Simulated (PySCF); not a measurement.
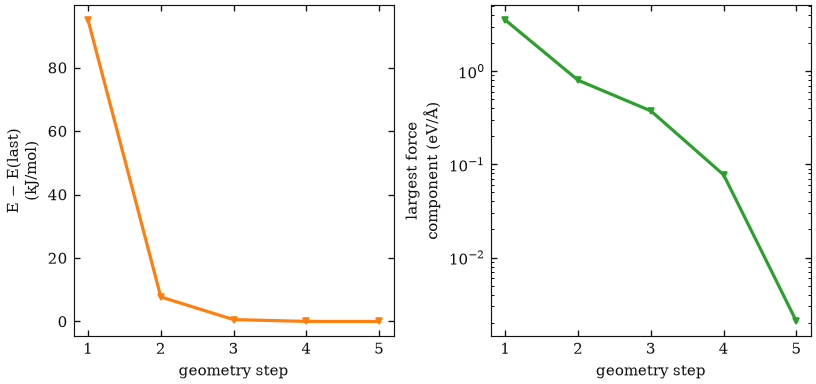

History of a geometry optimisation. The start has point group C4v, which is kept. A held symmetry can leave a saddle point.

The run: SeSF4 molecule, by RKS-based PBE0, Se def2-SVP, S def2-SVP, F def2-SVP; non-relativistic Hamiltonian; density fitting (PySCF 2.14.0).

Question: How did it end, and what did it gain?

Answer: The optimisation met its thresholds at geometry 5, counting the start as the first. The energy fell by about 95 kJ/mol from the first step to the last. The largest force component goes from about 3.5 eV/Å at the start to 2.1 × 10⁻³ eV/Å at the end.

The PySCF run behind this (6 atoms in its input) needed 8.7 s of wall time on 4 threads (processor not recorded).
